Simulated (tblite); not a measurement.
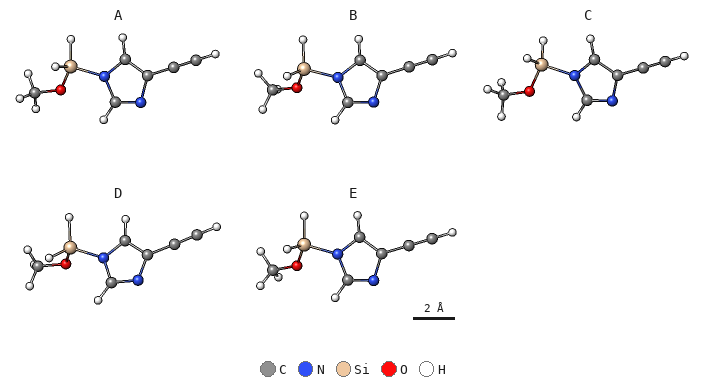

5 geometries from one relaxation of C6H8N2OSi, in shuffled order. A ball-and-stick model, seen at a tilt.

The calculation used tblite, GFN2-xTB geometry optimisation, gas phase. 

Question: Put them in the order of the run, from the start to the converged end.

Answer: D, B, E, A, C. They are steps 0, 60, 110, 127, 165, at +0.899 eV, +0.066 eV, +0.048 eV, +0.018 eV relative to the last. The energy falls by 0.899 eV in 165 geometry steps. The atom that moves furthest after the best rigid fit is an H atom (1.88 Å). Largest moves by element: H 1.88 Å, C 1.05 Å, N 0.92 Å, O 0.80 Å, Si 0.27 Å. Some distances before and after: O–Si 1.725 → 1.611 Å, N–Si 1.792 → 1.741 Å, C–N 1.338 → 1.292 Å, H–Si 1.494 → 1.463 Å. Bond angles that change, for instance: Si–O–C 108.0° → 128.4°, N–C–N 106.4° → 113.3°, C–C–H 124.7° → 131.4°. Among other motions, torsion angles change about N–Si by about 70°, C–O by about 45°, O–Si by about 25°.

Timing: the GFN2-xTB geometry optimisation behind this (18 atoms in its input) took 2.8 s of wall time on one thread of Intel Xeon at 2.7 GHz, with a peak memory of 0.18 GiB. The host was shared with other jobs, which can slow a run.
